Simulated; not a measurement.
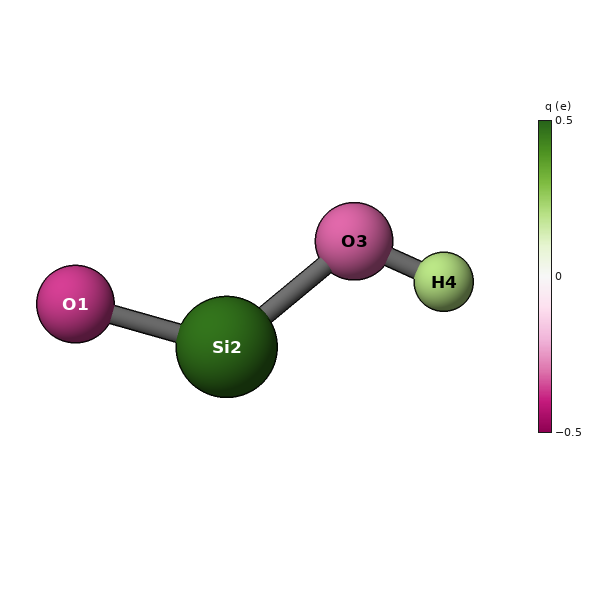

Atoms are coloured by their Mulliken charges. State: neutral, doublet. Computed geometry: PBE-D4/def2-SVP optimisation. No frequency run is at hand to confirm it as a minimum. Properties computed with UKS PBE-D4/def2-SVP.

Which atom carries the highest charge (most positive or least negative)?

Si2 (0.47 e).

And the lowest?

O1 (−0.36 e).

List the Mulliken charges.

| atom | value (e) |
| --- | --- |
| O1 | −0.36 |
| Si2 | 0.47 |
| O3 | −0.32 |
| H4 | 0.21 |

Mulliken values depend strongly on the basis set and can even reverse the polarity of a bond.

Run time: the run behind this (4 atoms in its input) took 6 s of wall time on 2 threads of Arm Neoverse V2. The host was shared, so the time is rough. The program was a development build.
